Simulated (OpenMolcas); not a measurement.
**A workflow on triplet PH3**

Wanted: the energy (UHF/STO-3G), then a single-point energy (CASSCF(2,2)/STO-3G), then the energy (CASPT2(2,2)/STO-3G), then the energy (SC-NEVPT2(2,2)/STO-3G), then the energy (MRCI(2,2)/STO-3G) of triplet PH3. 

The calculation is run with OpenMolcas 26.06.

### Step 1. The structure to begin with

The species is PH3 (4 atoms), meant as a triplet with charge 0. SMILES of the parent species: `P`. The shape is that of a PBE0-D4/def2-TZVP optimisation. That shape belongs to the parent species and isn't relaxed for this state.

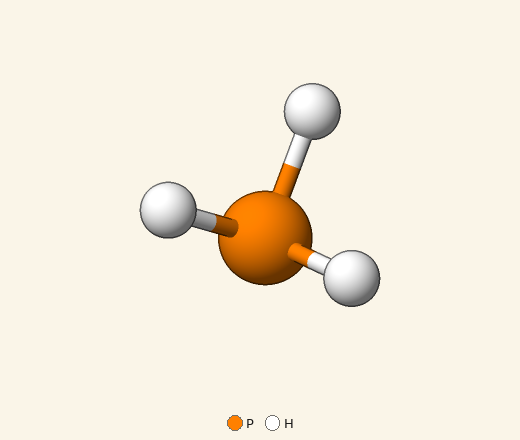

The structure, seen from a chosen angle (phosphorus orange, hydrogen white).

### Step 2. A single-point energy at UHF/STO-3G (run 1)

coord.xyz reads:

```xyz
4

P      0.346000    -0.326500    -0.332800
H      0.630900    -0.034000     1.027000
H     -1.005500    -0.663000    -0.057200
H      0.028700     1.023500    -0.636900
```

step1.inp reads:

```
&gateway
 baslib
 $CurrDir
 coord
 coord.xyz
 basis
 STO-3G
 group
 NoSym

&seward

&scf
 uhf
 spin
 3
 scramble
 0.25
 prorbitals
 1 1
```

The basis set STO-3G is read from a file made from the Basis Set Exchange's data (not shown).

Launch:

```sh
$ export MOLCAS_MEM=1860
$ pymolcas step1.inp > step1.log
```

Standard output (excerpt; [...] marks lines left out):

```text
--- Start Module: gateway ---
[...]
--- Stop Module: gateway /rc=_RC_ALL_IS_WELL_ ---
--- Start Module: seward ---
[...]
      Basis functions           12
--- Stop Module: seward /rc=_RC_ALL_IS_WELL_ ---
--- Start Module: scf ---
[...]
       Convergence after  22 Iterations
[...]
::    Total SCF energy                               -338.2828922872
[...]
      Total spin, S                                     1.0040890601
[...]
      Total electronic charge=   18.000000
      Total            charge=   -0.000000
[...]
      Dipole Moment (debye):
      Origin of the operator (angstrom)=    0.3050   -0.2878   -0.2933
                   X=  1.3586E-01               Y= -6.5510E-01               Z= -1.6668E+00           Total=  1.7961E+00
      Quadrupole Moment (debye*angstrom):
[...]
--- Stop Module: scf /rc=_RC_ALL_IS_WELL_ ---
[...]
```

It took 1.9 s on 1 thread of Arm Neoverse V1, shared host; peak memory 0.37 GiB.

### Step 3. A single-point energy at CASSCF(2,2)/STO-3G (run 2)

coord.xyz is that of step 2.

step2.input reads:

```
* H3P CASSCF
&gateway
baslib
$CurrDir
coord
coord.xyz
basis
STO-3G
group
NoSym
&seward
&rasscf
fileorb
$CurrDir/step1.UnaOrb
spin
3
nactel
2 0 0
inactive
8
ras2
2
orblisting
Nothing
```

The basis set STO-3G is read from a file made from the Basis Set Exchange's data (not shown).

Launch:

```sh
$ export MOLCAS_MEM=1860
$ pymolcas step2.input > step2.log
```

Standard output (excerpt; [...] marks lines left out):

```text
--- Start Module: gateway ---
[...]
--- Stop Module: gateway /rc=_RC_ALL_IS_WELL_ ---
--- Start Module: seward ---
[...]
      Basis functions           12
--- Stop Module: seward /rc=_RC_ALL_IS_WELL_ ---
--- Start Module: rasscf ---
[...]
      Number of active orbitals                  2
[...]
      Spin quantum number                      1.0
[...]
      Active orbitals                            2
[...]
      Number of CSFs                             1
[...]
      Number of root(s) required                 1
[...]
      Convergence after 11 iterations
[...]
      printout of CI-coefficients larger than  0.05 for root  1
      energy=    -338.279451
      conf/sym  11     Coeff  Weight
             1  uu   1.00000 1.00000
      Natural orbitals and occupation numbers for root  1
      sym 1:   1.000000   1.000000
      ************************************************************************************************************************
      *                                                    Final results                                                     *
[...]
::    RASSCF root number  1 Total energy:   -338.27945116
[...]
      Total electronic charge=   18.000000
      Total            charge=   -0.000000
[...]
      Dipole Moment (debye):
      Origin of the operator (angstrom)=    0.3050   -0.2878   -0.2933
                   X=  1.1109E-01               Y= -6.3725E-01               Z= -1.6584E+00           Total=  1.7801E+00
      Quadrupole Moment (debye*angstrom):
[...]
--- Stop Module: rasscf /rc=_RC_ALL_IS_WELL_ ---
[...]
```

It took 1.9 s on 1 thread of Arm Neoverse V1, shared host; peak memory 0.37 GiB.

### Step 4. A single-point energy at CASPT2(2,2)/STO-3G (run 3)

coord.xyz is that of step 3.

step3.input reads:

```
&GATEWAY
BasLib=$CurrDir
Coord=coord.xyz
Basis=STO-3G
Group=NoSym
&SEWARD
&RASSCF
FileOrb=$CurrDir/step2.RasOrb
Spin=3
Nactel=2 0 0
Inactive=8
Ras2=2
OrbListing=Nothing
&CASPT2
Imaginary=0.1
Frozen=5
```

The basis set STO-3G is read from a file made from the Basis Set Exchange's data (not shown).

Launch:

```sh
$ export MOLCAS_MEM=1860
$ pymolcas step3.input > step3.log
```

Standard output (excerpt; [...] marks lines left out):

```text
--- Start Module: gateway ---
[...]
--- Stop Module: gateway /rc=_RC_ALL_IS_WELL_ ---
[...]
      Basis functions           12
[...]
--- Start Module: rasscf ---
[...]
      Number of active orbitals                  2
[...]
      Spin quantum number                      1.0
[...]
      Active orbitals                            2
[...]
      Number of CSFs                             1
[...]
      Number of root(s) required                 1
[...]
      Convergence after  4 iterations
[...]
      printout of CI-coefficients larger than  0.05 for root  1
      energy=    -338.279451
      conf/sym  11     Coeff  Weight
             1  uu   1.00000 1.00000
      Natural orbitals and occupation numbers for root  1
      sym 1:   1.000000   1.000000
      ************************************************************************************************************************
      *                                                    Final results                                                     *
[...]
::    RASSCF root number  1 Total energy:   -338.27945116
[...]
      Total electronic charge=   18.000000
      Total            charge=   -0.000000
[...]
      Dipole Moment (debye):
      Origin of the operator (angstrom)=    0.3050   -0.2878   -0.2933
                   X=  1.1118E-01               Y= -6.3726E-01               Z= -1.6583E+00           Total=  1.7800E+00
      Quadrupole Moment (debye*angstrom):
[...]
--- Stop Module: rasscf /rc=_RC_ALL_IS_WELL_ ---
--- Start Module: caspt2 ---
[...]
 ###    WARNING: User changed nr of frozen orbitals.                         ###
 ###############################################################################
[...]
      E2 (Variational):          -0.0328179691
      Total energy:            -338.3122691330
[...]
      Reference weight:           0.98149
[...]
::    CASPT2 Root  1     Total energy:   -338.31226913
[...]
--- Stop Module: caspt2 /rc=_RC_ALL_IS_WELL_ ---
[...]
```

Wall time 1.8 s (1 thread of Arm Neoverse V1, shared host); peak memory 0.37 GiB.

(Part 1 of 2 ends here.)
